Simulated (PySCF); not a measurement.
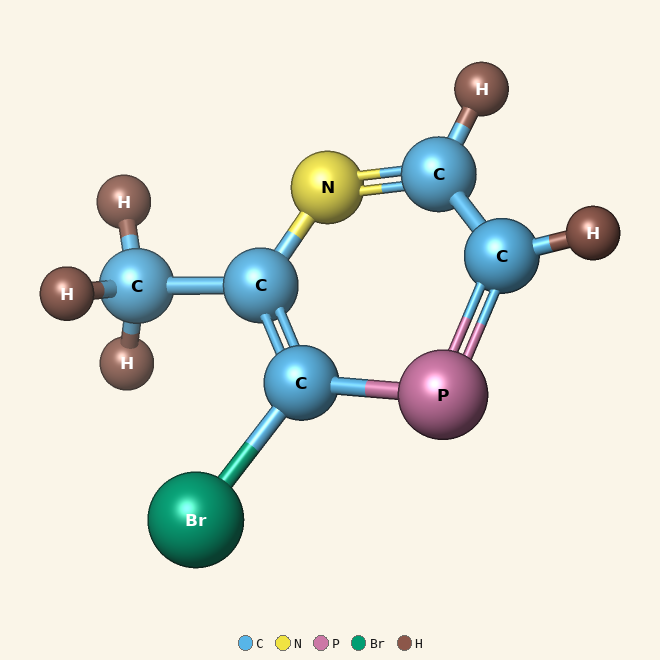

Computed geometry: GFN2-xTB optimisation. No frequency run is at hand to confirm it as a minimum. Level of theory: PBE0/def2-SVPD, gas phase (PySCF 2.14.0). Excitations: vertical, linear response.

What does the calculation give?

The species is C₅H₅BrNP (`Cc1nccpc1Br`).
- dipole moment: 1.02 D
- HOMO energy (Kohn–Sham orbital): −7.48 eV
- LUMO energy (Kohn–Sham orbital): −2.31 eV
- HOMO–LUMO gap: 5.17 eV
- mean static polarisability: 110.3 bohr³
- lowest vertical singlet excitation: 3.88 eV
- its oscillator strength: 0.006
- brightest of the 8 lowest singlets: 5.73 eV
- its oscillator strength: 0.21

The geometry is semi-empirical. Around Br, P such bond lengths and angles can be off by a tenth of an ångström or more and by several degrees, and values that hang on the shape move with them.

The TDDFT PBE0/def2-SVPD run behind this (13 atoms in its input) took 1.9 min (wall time) on one thread (processor not recorded).
